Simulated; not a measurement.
# C₂HF₂NS: what the fields show

Input

```
crystal:
  periodic: [false, false, false]
  atoms:
    - { symbol: F, position_ang: [1.3558, -0.8626, 1.2111] }
    - { symbol: C, position_ang: [0.1731, -0.6765, 0.4893] }
    - { symbol: F, position_ang: [-0.548, -1.8217, 0.507] }
    - { symbol: "N", position_ang: [0.4767, -0.1596, -0.8658] }
    - { symbol: C, position_ang: [-0.2454, 0.9243, -0.7669] }
    - { symbol: S, position_ang: [-0.764, 0.7961, 0.8612] }
    - { symbol: H, position_ang: [-0.3869, 1.732, -1.4816] }
magnetization:
  spin_polarized: true
basis:
  gaussian: { orbitals: def2-SVP }
hamiltonian:
  xc: b3lyp
relax:
  f_tol: 0.02
  max_steps: 50
output:
  orbitals: {}
```

Run with:

```sh
dft run input.yaml --threads 2 --pin off --max-ram 3072MiB --backend cpu --events-out ev --progress --plain --runs-dir out
```

The fields are those of the run's last geometry, not of the input's.

The calculation used an electronic-structure code, UKS B3LYP/def2-SVP.

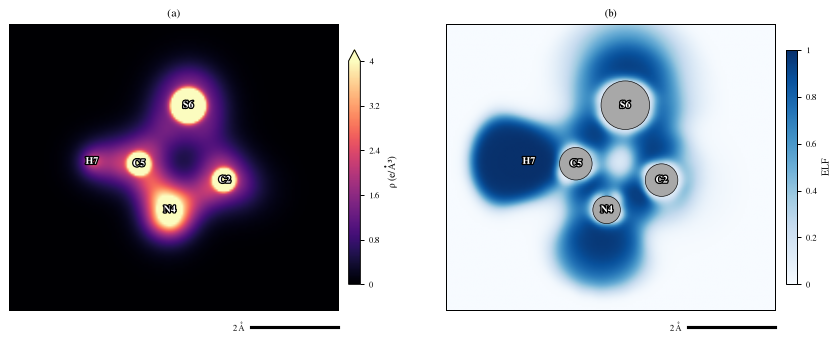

Figure 1. (a) total electron density; (b) ELF on the plane of atoms S6, C5 and H7. Grey discs cover the atomic cores in the ELF map.

Describe what can be read from this map.

Answer. The plane passes through C, N, S and H nuclei.
C–N (1.28 Å): ρ at the midpoint is about 2.8 e/Å³; the ELF peaks at about 0.90 between the atoms (localised, covalent bonding).
C–S (1.77 Å): the density is about 1.3 e/Å³ at the midpoint; the ELF peaks at about 0.90 between the atoms; localised, covalent bonding.
C–H (1.10 Å): ρ is about 2 e/Å³ halfway; the ELF climbs to about 1 towards the hydrogen, as it does in any bond to H: an ordinary covalent bond to hydrogen.
C–N (1.45 Å): the density is about 2.1 e/Å³ at the midpoint; the ELF peaks at about 0.95 between the atoms; a covalent bond.
C–S (1.93 Å): the density is about 1 e/Å³ at the midpoint; the ELF peaks at about 0.90 between the atoms (a covalent bond).
The ELF also peaks beside N4 and S6, away from the bonds: lone-pair regions.

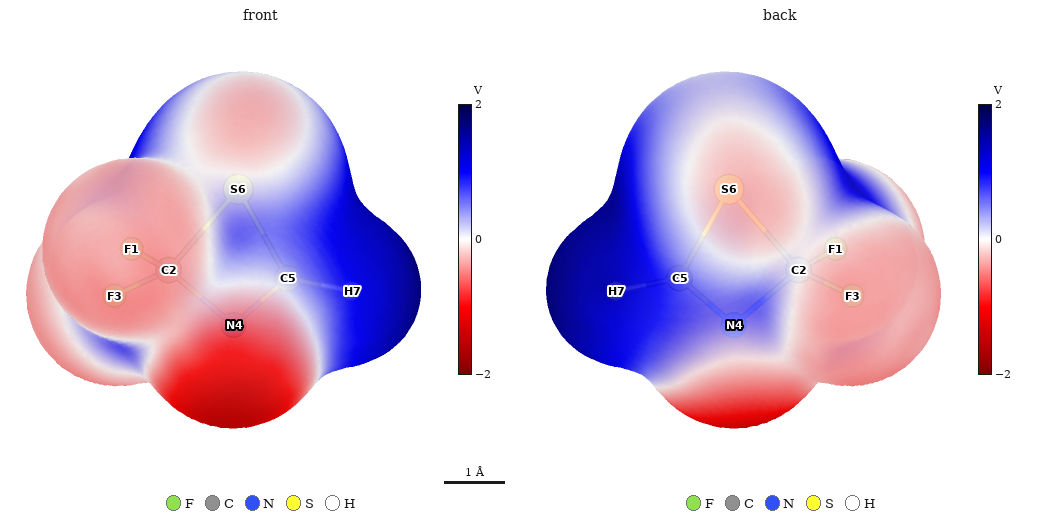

Figure 2. The molecular electrostatic potential painted on the density surface at 0.002 e/bohr³, seen from the front and from behind; red is negative and blue positive.

Describe the electrostatic potential map.

Answer. The most negative region (about −1.5 V) lies over N4, the most positive (about +1.7 V) over H7. N4 is a likely acceptor of a hydrogen bond.

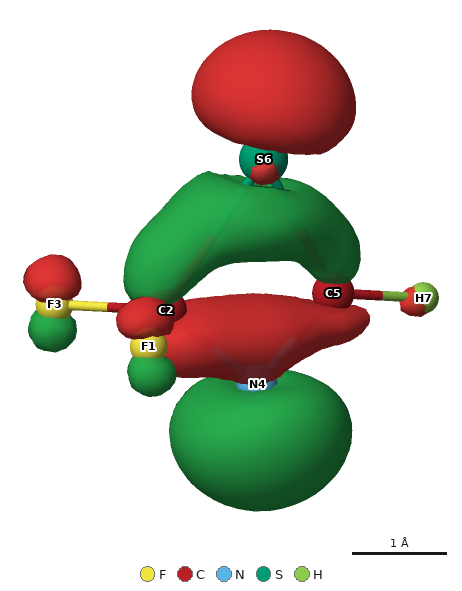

Figure 3. The HOMO−1 at ±0.15 Å⁻³ᐟ² (green and red are the two phases), seen at a tilt.

Where does this orbital lie, and at what energy?

Answer. By Hirshfeld shares it lies mainly on N4 (about 50 %), S6 (about 30 %), C2 (about 10 %) and C5 (about 5 %); largely a combination of lone pairs on N4 and S6. Its energy is −8.08 eV.

The B3LYP/def2-SVP relaxation behind this (7 atoms in its input) needed 13 s of wall time on 2 threads of AMD EPYC 9R45 (Zen 5), with a peak memory of 0.29 GiB. The host was shared, and the program was a development build.
